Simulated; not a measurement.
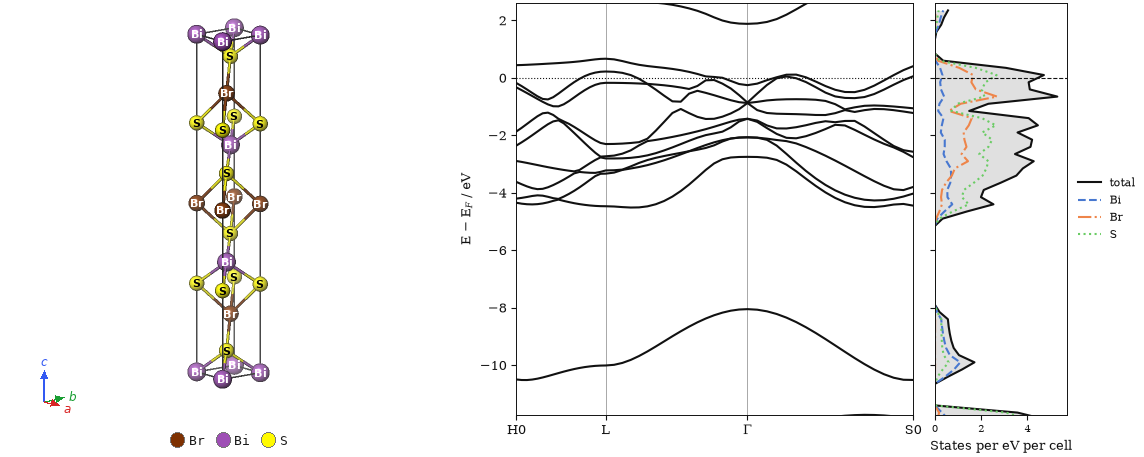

What does this figure show?

Band structure and density of states of BiS₂Br, space group R-3m (No. 166), 4 atoms in the cell, beside the structure. Computed with an electronic-structure code: DFT with revPBE, PAW plane waves, no spin polarisation, 10×10×5 k mesh, 420 eV cutoff, Fermi-Dirac smearing of 0.1 eV. Energies are counted from the Fermi level. The partial curves are projected on Löwdin-orthogonalised atomic shells.

A metal: 2 bands cross the Fermi level along this path. The last band that the electron count would fill rises to 0.22 eV above the Fermi level at L, leaving holes there, and the next band dips to 0.49 eV below it between Γ and S0, holding electrons: an overlap of 0.72 eV. Bands cross the Fermi level on every line of the path. At L the nearest levels lie 0.17 eV below and 0.22 eV above the Fermi level.

The structure was built from a prototype or by substitution, so it need not be a known phase. Spin-orbit coupling is left out, which matters for Bi.

Timing: the run behind this (4 atoms in its input) took 21 s (wall time) on 2 threads (processor not recorded). The program was a development build.
